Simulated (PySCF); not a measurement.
**Frequency calculation of SiN₂H₇F**

System: SiN₂H₇F.
Method: RKS PBE0-D4/def2-TZVP, density fitting (PySCF 2.14.0).

The geometry is a transition state. The reaction was set up to form Si1–N7 and F2–H6 and to break Si1–F2 and H6–N7 (atoms counted from 1 in the order of the input); sticks are drawn by distance alone. The geometry comes from this level: PBE0-D4/def2-TZVP.

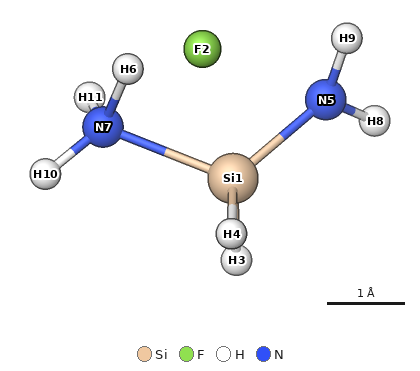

*The input geometry (ball-and-stick view, seen at a tilt; atoms are numbered from 1 in the order of the input).*

Bond lengths as drawn: H–N 1.00 to 1.17 Å, H–Si 1.48 to 1.50 Å and N–Si 1.69 to 1.85 Å.

The input:
```python
import json, numpy as np
from pyscf import gto, scf, dft, mp, cc
EV, BOHR = 27.211386245988, 0.529177210903
mol = gto.M(atom="""
Si 0.046705 -0.472824 -0.498856
F 1.446254 0.227905 1.042729
H -1.110294 -0.880842 -1.365691
H 0.902004 -1.673787 -0.413543
N 0.458571 1.010005 -1.200504
H 0.285823 0.054808 1.496749
N -0.775081 -0.304415 1.151349
H 0.085295 1.295495 -2.088169
H 1.262987 1.524822 -0.887185
H -1.089524 -1.168603 1.574809
H -1.512841 0.387437 1.188311
""", basis="def2-tzvp", charge=0, spin=0, max_memory=8670, verbose=0)
def mean_field(mol, dm=None):
    mf = dft.RKS(mol, xc="pbe0").density_fit()
    mf.conv_tol = 1e-9; mf.grids.level = 4
    mf.kernel(dm0=dm)
    if not mf.converged: mf = mf.newton().run(mf.mo_coeff, mf.mo_occ)
    assert mf.converged
    return mf
def d4(mol):
    from pyscf.dispersion.dftd4 import DFTD4Dispersion
    real = gto.M(atom=[(mol.atom_pure_symbol(i), mol.atom_coord(i)) for i in range(11)], unit='B', charge=mol.charge, spin=None, basis='def2-svp', verbose=0)
    r = DFTD4Dispersion(real, xc="pbe0", atm=True).get_dispersion(grad=True); return r["energy"], r["gradient"]
def energy_and_gradient(mol, dm=None):
    mf = mean_field(mol, dm); e, g = d4(mol)
    return mf, (mf.e_tot + e) * EV, (mf.nuc_grad_method().kernel()[:11] + g) * EV / BOHR
out = {}
from pyscf.hessian import thermo
mf = mean_field(mol); n = mol.natm; h = mf.Hessian().kernel(); x0 = mol.atom_coords()
for i in range(n):
    for a in range(3):
        g = []
        for s in (1, -1):
            x = x0.copy(); x[i, a] += s * 0.005; g.append(d4(mol.set_geom_(x, unit='B', inplace=False))[1])
        h[i, :, a, :] += (g[0] - g[1]) / 0.01
for i in range(n): h[i, i] -= h[i].sum(0)  # translational sum rule: the analytic Hessian lacks the grid's response
w = thermo.harmonic_analysis(mol, h, imaginary_freq=False)['freq_wavenumber']; r = w[w > 0] * 1.239842e-4; T = [298.15, 498.15, 698.15, 898.15]
print("Vibrations: " + " ".join(f"{a:.2f}" for a in w) + f" cm⁻¹, zero-point energy {r.sum() / 2:.6f} eV")
A = [r.sum() / 2 + 8.617333e-5 * t * np.log(1 - np.exp(-r / 8.617333e-5 / t)).sum() for t in T]
out.update(energy=(mf.e_tot + d4(mol)[0]) * EV, converged=True, hessian=(h.transpose(0, 2, 1, 3).reshape(3 * n, -1) * EV / BOHR**2).round(5).tolist(), temperatures=T, free_energy=A)
out['s2'] = mf.spin_square()[0]; out['nelec'] = mol.nelec
print(f"Total energy {out['energy']:.6f} eV, <S^2> {out['s2']:.4f}")
json.dump(out, open("out.json", "w"), default=float)
```

Machine: 4 threads of Arm Neoverse V1, 23 GiB of memory available, shared host.

Launched with:
```bash
OMP_NUM_THREADS=4 python run.py
```

Log:
```
Vibrations: -552.64 177.98 276.30 337.08 355.43 487.71 520.84 566.91 644.31 675.27 738.69 854.49 882.25 928.17 966.55 1002.00 1051.05 1542.03 1552.91 1561.98 1948.79 2131.67 2258.78 3546.36 3626.67 3638.07 3740.60 cm⁻¹, zero-point energy 2.232517 eV
Total energy -13683.638538 eV, <S^2> 0.0000
```

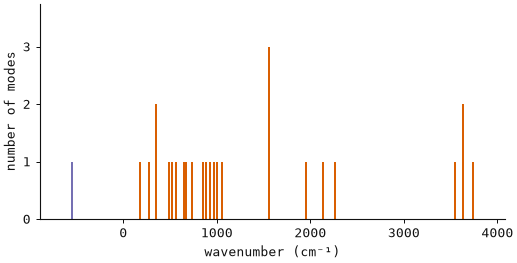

*Harmonic vibrational wavenumbers from the force constants; neighbouring modes closer than 20 cm⁻¹ are counted in one stick, and imaginary ones are drawn at negative wavenumbers.*

27 modes from 553i to 3741 cm⁻¹, 1 imaginary beyond 8i (553i cm⁻¹): a first-order saddle point, if the geometry is stationary.

Key numbers:

| quantity | value |
| --- | --- |
| outcome | converged |
| total energy | −13683.6385 eV |
| wall time | 7.9 min (CPU time 28 min) |
| peak memory | 2.4 GiB |
